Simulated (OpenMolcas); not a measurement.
# quartet CH3O, step by step

We compute a single-point energy (UHF/def2-TZVPP), then the energy (CASSCF(13,11)/def2-TZVPP), then a single-point energy (CASPT2(13,11)/def2-TZVPP), then a single-point energy of quartet CH3O. 

Program for the calculation: OpenMolcas 26.06.

### Step 1. Starting point

CH3O: 5 atoms, total charge 0, spin state quartet. As SMILES of the parent species, `[CH2]O`. Geometry: relaxed at PBE0-D4/def2-TZVP. This is one conformer, not always the lowest. That shape belongs to the parent species and isn't relaxed for this state.

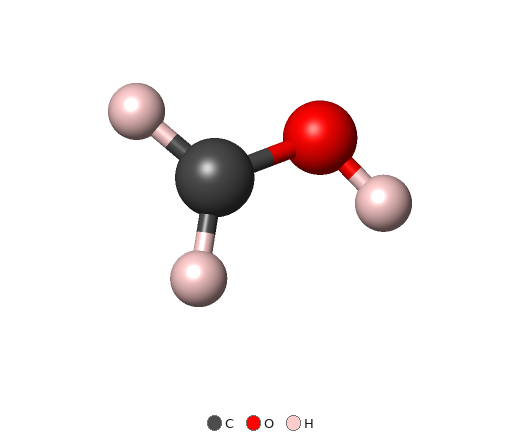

Viewed from a chosen angle; carbon dark grey, oxygen red, hydrogen pink.

### Step 2. A single-point energy at UHF/def2-TZVPP (run 1)

step1.input

```
* CH3O Hartree-Fock

&GATEWAY
  BasLib=$CurrDir
  Coord
  5
  angstrom
  C       -0.327200      -0.313600       0.020200
  O        0.269400       0.900700       0.120200
  H       -1.375200      -0.266500      -0.236200
  H        0.274300      -1.179600      -0.230000
  H        1.208500       0.785300       0.284400
  Basis=def2-TZVPP
  Group=NoSym

&SEWARD

&SCF
  UHF
  Spin=4
  PrOrbitals=1 2
```

The basis set def2-TZVPP is read from a file made from the Basis Set Exchange's data (not shown).

The run is started by

```bash
export MOLCAS_MEM=1860
pymolcas step1.input > step1.log
```

Log:

```text
--- Start Module: gateway ---
[...]
--- Stop Module: gateway /rc=_RC_ALL_IS_WELL_ ---
--- Start Module: seward ---
[...]
      Basis functions          104
--- Stop Module: seward /rc=_RC_ALL_IS_WELL_ ---
[...]
--- Start Module: scf ---
[...]
       Convergence after  28 Iterations
[...]
::    Total SCF energy                               -114.1924789320
[...]
      Total spin, S                                     1.5041198689
[...]
      Total electronic charge=   17.000000
      Total            charge=   -0.000000
[...]
      Dipole Moment (debye):
      Origin of the operator (angstrom)=    0.0158    0.3217    0.0639
                   X= -3.9282E+00               Y= -1.4353E+00               Z= -9.2646E-01           Total=  4.2836E+00
      Quadrupole Moment (debye*angstrom):
[...]
--- Stop Module: scf /rc=_RC_ALL_IS_WELL_ ---
[...]
```

Run time: 15 s. Hardware: 1 thread of Intel Xeon 6975P-C (Granite Rapids), shared host; peak memory 0.59 GiB.

### Step 3. A single-point energy at CASSCF(13,11)/def2-TZVPP (run 2)

step2.input

```
&GATEWAY
 BasLib = $CurrDir
 Coord
 5
 angstrom
 C       -0.327200      -0.313600       0.020200
 O        0.269400       0.900700       0.120200
 H       -1.375200      -0.266500      -0.236200
 H        0.274300      -1.179600      -0.230000
 H        1.208500       0.785300       0.284400
 Basis = def2-TZVPP
 Group = NoSym

&SEWARD

&RASSCF
 FileOrb = $CurrDir/step1.UnaOrb
 Spin = 4
 Nactel = 13 0 0
 Inactive = 2
 Ras2 = 11
 OrbListing = NoCore
```

The basis set def2-TZVPP is read from a file made from the Basis Set Exchange's data (not shown).

The run is started by

```bash
export MOLCAS_MEM=1860
pymolcas step2.input > step2.log
```

Log:

```text
--- Start Module: gateway ---
[...]
--- Stop Module: gateway /rc=_RC_ALL_IS_WELL_ ---
--- Start Module: seward ---
[...]
      Basis functions          104
--- Stop Module: seward /rc=_RC_ALL_IS_WELL_ ---
[...]
--- Start Module: rasscf ---
[...]
      Number of active orbitals                 11
[...]
      Spin quantum number                      1.5
[...]
      Active orbitals                           11
[...]
      Number of CSFs                         58080
[...]
      Number of root(s) required                 1
[...]
      Convergence after 24 iterations
[...]
      printout of CI-coefficients larger than  0.05 for root  1
      energy=    -114.251836
      conf/sym  11111111111     Coeff  Weight
             1  22222uuu000   0.98075 0.96187
      Natural orbitals and occupation numbers for root  1
      sym 1:   1.977123   1.997655   1.977352   1.998371   1.981586   1.002900   0.998376   1.000664   0.027471   0.018440
               0.020060
[...]
::    RASSCF root number  1 Total energy:   -114.25183610
[...]
      Total electronic charge=   17.000000
      Total            charge=   -0.000000
[...]
      Dipole Moment (debye):
      Origin of the operator (angstrom)=    0.0158    0.3217    0.0639
                   X= -3.8772E+00               Y= -1.3166E+00               Z= -8.6540E-01           Total=  4.1851E+00
      Quadrupole Moment (debye*angstrom):
[...]
--- Stop Module: rasscf /rc=_RC_ALL_IS_WELL_ ---
[...]
```

Wall time 34 s (1 thread of Intel Xeon 6975P-C (Granite Rapids), shared host); peak memory 0.59 GiB.

### Step 4. The energy at CASPT2(13,11)/def2-TZVPP (run 3)

step3.input

```
&GATEWAY
BasLib
$CurrDir
Coord
5
angstrom
C       -0.327200      -0.313600       0.020200
O        0.269400       0.900700       0.120200
H       -1.375200      -0.266500      -0.236200
H        0.274300      -1.179600      -0.230000
H        1.208500       0.785300       0.284400
Basis
def2-TZVPP
Group
NoSym
&SEWARD
&RASSCF
FileOrb
$CurrDir/step2.RasOrb
Spin
4
Nactel
13 0 0
Inactive
2
Ras2
11
OrbListing
NoCore
&CASPT2
IPEA
0.25
Imaginary
0.1
Frozen
2
```

The basis set def2-TZVPP is read from a file made from the Basis Set Exchange's data (not shown).

The run is started by

```bash
export MOLCAS_MEM=1860
pymolcas step3.input > step3.log
```

Log:

```text
--- Start Module: gateway ---
[...]
--- Stop Module: gateway /rc=_RC_ALL_IS_WELL_ ---
[...]
      Basis functions          104
[...]
--- Start Module: rasscf ---
[...]
      Number of active orbitals                 11
[...]
      Spin quantum number                      1.5
[...]
      Active orbitals                           11
[...]
      Number of CSFs                         58080
[...]
      Number of root(s) required                 1
[...]
      Convergence after  8 iterations
[...]
      printout of CI-coefficients larger than  0.05 for root  1
      energy=    -114.251836
      conf/sym  11111111111     Coeff  Weight
             1  22222uuu000   0.98075 0.96187
      Natural orbitals and occupation numbers for root  1
      sym 1:   1.977124   1.997656   1.977353   1.998372   1.981586   1.002899   0.998376   1.000664   0.027470   0.018439
               0.020060
[...]
::    RASSCF root number  1 Total energy:   -114.25183610
[...]
      Total electronic charge=   17.000000
      Total            charge=   -0.000000
[...]
      Dipole Moment (debye):
      Origin of the operator (angstrom)=    0.0158    0.3217    0.0639
                   X= -3.8772E+00               Y= -1.3166E+00               Z= -8.6547E-01           Total=  4.1852E+00
      Quadrupole Moment (debye*angstrom):
[...]
--- Stop Module: rasscf /rc=_RC_ALL_IS_WELL_ ---
[...]
--- Start Module: caspt2 ---
[...]
 ###    WARNING: User changed nr of frozen orbitals.                         ###
 ###############################################################################
[...]
      E2 (Variational):          -0.2869211331
      Total energy:            -114.5387572298
[...]
      Reference weight:           0.93470
[...]
::    CASPT2 Root  1     Total energy:   -114.53875723
[...]
--- Stop Module: caspt2 /rc=_RC_ALL_IS_WELL_ ---
[...]
```

Wall time 33 s (1 thread of Intel Xeon 6975P-C (Granite Rapids), shared host); peak memory 0.59 GiB.

### Step 5. A single-point energy at CASPT2[IPEA 0](13,11)/def2-TZVPP (run 4)

step4.input

```
* CH3O CASPT2

&gateway
  baslib=$CurrDir
  coord
  5
  angstrom
  C       -0.327200      -0.313600       0.020200
  O        0.269400       0.900700       0.120200
  H       -1.375200      -0.266500      -0.236200
  H        0.274300      -1.179600      -0.230000
  H        1.208500       0.785300       0.284400
  basis=def2-TZVPP
  group=NoSym

&seward

&rasscf
  fileorb=$CurrDir/step2.RasOrb
  spin=4
  nactel=13 0 0
  inactive=2
  ras2=11
  orblisting=NoCore

&caspt2
  ipea=0
  imaginary=0.1
  frozen=2
```

The basis set def2-TZVPP is read from a file made from the Basis Set Exchange's data (not shown).

The run is started by

```bash
export MOLCAS_MEM=1860
pymolcas step4.input > step4.log
```

Log:

```text
--- Start Module: gateway ---
[...]
--- Stop Module: gateway /rc=_RC_ALL_IS_WELL_ ---
[...]
      Basis functions          104
[...]
--- Start Module: rasscf ---
[...]
      Number of active orbitals                 11
[...]
      Spin quantum number                      1.5
[...]
      Active orbitals                           11
[...]
      Number of CSFs                         58080
[...]
      Number of root(s) required                 1
[...]
      Convergence after  8 iterations
[...]
      printout of CI-coefficients larger than  0.05 for root  1
      energy=    -114.251836
      conf/sym  11111111111     Coeff  Weight
             1  22222uuu000   0.98075 0.96187
      Natural orbitals and occupation numbers for root  1
      sym 1:   1.977124   1.997656   1.977353   1.998372   1.981586   1.002899   0.998376   1.000664   0.027470   0.018439
               0.020060
[...]
::    RASSCF root number  1 Total energy:   -114.25183610
[...]
      Total electronic charge=   17.000000
      Total            charge=   -0.000000
[...]
      Dipole Moment (debye):
      Origin of the operator (angstrom)=    0.0158    0.3217    0.0639
                   X= -3.8772E+00               Y= -1.3166E+00               Z= -8.6547E-01           Total=  4.1852E+00
      Quadrupole Moment (debye*angstrom):
[...]
--- Stop Module: rasscf /rc=_RC_ALL_IS_WELL_ ---
[...]
--- Start Module: caspt2 ---
[...]
 ###    WARNING: User changed nr of frozen orbitals.                         ###
 ###############################################################################
[...]
      E2 (Variational):          -0.2929365591
      Total energy:            -114.5447726557
[...]
      Reference weight:           0.93061
[...]
::    CASPT2 Root  1     Total energy:   -114.54477266
[...]
--- Stop Module: caspt2 /rc=_RC_ALL_IS_WELL_ ---
[...]
```

Wall time 32 s (1 thread of Intel Xeon 6975P-C (Granite Rapids), shared host); peak memory 0.59 GiB.

### Step 6. Outcome

| quantity | value |
| --- | --- |
| run 1, UHF/def2-TZVPP: total energy | -114.19248 Eh |
| run 1, UHF/def2-TZVPP: dipole moment | 4.28 D |
| run 1, UHF/def2-TZVPP: HOMO energy (highest over α and β) | -4.16 eV |
| run 1, UHF/def2-TZVPP: LUMO energy (lowest over α and β) | -1.96 eV |
| run 1, UHF/def2-TZVPP: ⟨S²⟩ | 3.766 |
| run 2, CASSCF(13,11)/def2-TZVPP: total energy | -114.25184 Eh |
| run 2, CASSCF(13,11)/def2-TZVPP: dipole moment (CASSCF density) | 4.19 D |
| run 3, CASPT2(13,11)/def2-TZVPP: total energy | -114.53876 Eh |
| run 3, CASPT2(13,11)/def2-TZVPP: dipole moment (CASSCF density) | 4.19 D |
| run 4, CASPT2[IPEA 0](13,11)/def2-TZVPP: total energy | -114.54477 Eh |
| run 4, CASPT2[IPEA 0](13,11)/def2-TZVPP: dipole moment (CASSCF density) | 4.19 D |

In words: Mulliken charges (run 2, CASSCF(13,11)/def2-TZVPP) run from -0.77 on H5 to +0.58 on O2; they depend strongly on the basis. Mulliken charges (run 3, CASPT2(13,11)/def2-TZVPP) of the CASSCF density run from -0.77 on H5 to +0.58 on O2; they depend strongly on the basis.
